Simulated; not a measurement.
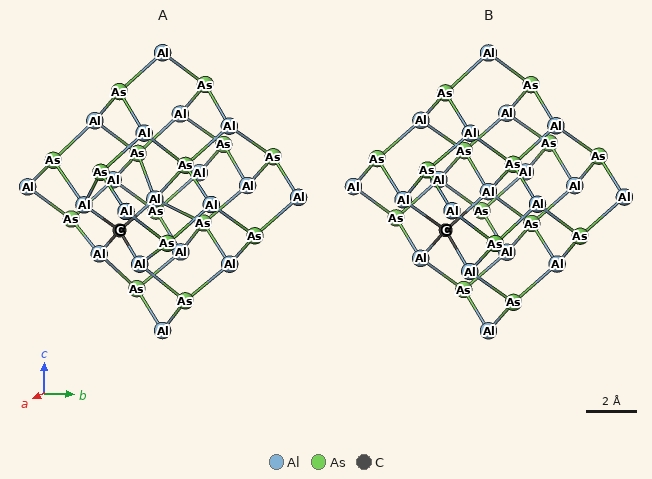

Two geometries of a defect cell of composition Al32As31C, drawn at one scale. One is the start of a relaxation, the other its converged end. Style: ball-and-stick. Shown: the atoms within 5.8 Å of the atom that moves most (axes of the cell of the calculation (origin shifted)), slightly off an axis.

These are results of DFT, PBEsol, PAW, plane waves, not measurements. Settings: plane-wave cutoff 420 eV; k-point mesh 1 × 1 × 1; mesh shifted by (0.25, 0.25, 0.25); collinear spin; atoms relaxed in a fixed cell; force threshold 0.03 eV/Å; at most 80 steps.

Q: Which one is relaxed?

A: Structure A is the relaxed one. The atom that moves furthest is an Al atom (0.45 Å along [1 −1 −1]). Largest moves by element: Al 0.45 Å, As 0.15 Å, C 0.01 Å. The cell stays as it was. Among the contacts that change: Al–C 2.458 → 2.019 Å, Al–C 2.417 → 2.017 Å, Al–As 2.434 → 2.529 Å, Al–As 2.455 → 2.527 Å. Among the angles between lasting bonds that change: Al–As–Al 108.3° → 119.6°, Al–As–Al 109.0° → 119.4°, As–Al–As 110.0° → 100.0°. After 5 geometry steps the energy has fallen by 3.048 eV per cell of the calculation. The largest force component goes from 1.6 to 0.013 eV/Å. Cost: 6.9 s on 1 × NVIDIA GB200 with 8 threads of Arm Neoverse-V2, peak memory 2.1 GiB.
